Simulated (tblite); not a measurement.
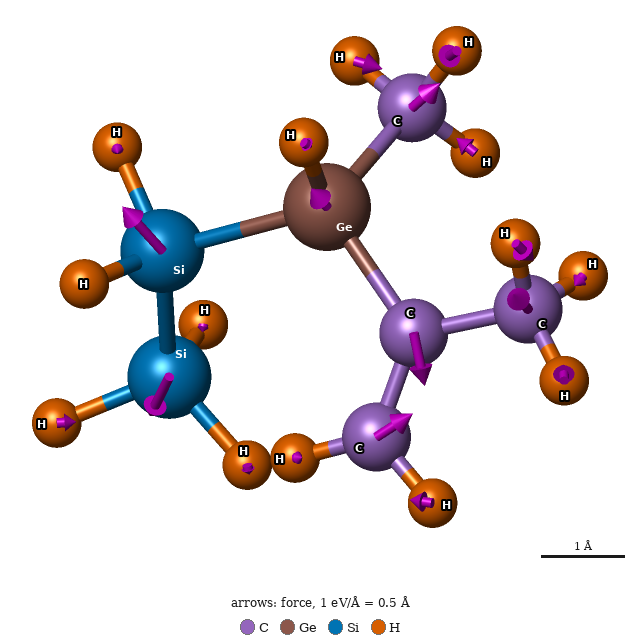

Starting geometry of C4H14GeSi2 with the computed forces as purple arrows. A ball-and-stick model, seen from a free direction.

All numbers below come from tblite, GFN2-xTB geometry optimisation, gas phase. 

**Is this structure relaxed? If not, where do the atoms go?**

It isn't relaxed: the largest force vector, on a Si atom, is 1.82 eV/Å. The final displacements have little in common with the starting forces (cosine between the two patterns 0.17). The largest move after the best rigid fit is that of an H atom, 0.73 Å. Largest moves by element: H 0.73 Å, Si 0.23 Å, C 0.21 Å, Ge 0.08 Å. Near-neighbour distances that change, for instance: Si–Si 2.207 → 2.319 Å, Ge–Si 2.279 → 2.360 Å, C–Ge 1.926 → 1.978 Å, C–Ge 1.953 → 1.986 Å. Bond angles that change, for instance: Si–Ge–H 108.4° → 114.9°, C–C–H 103.9° → 109.9°, H–C–H 113.6° → 107.9°. Among other motions, groups turn about C–Ge by about 30°. Over 130 geometry steps the energy falls by 9.70 kcal/mol.
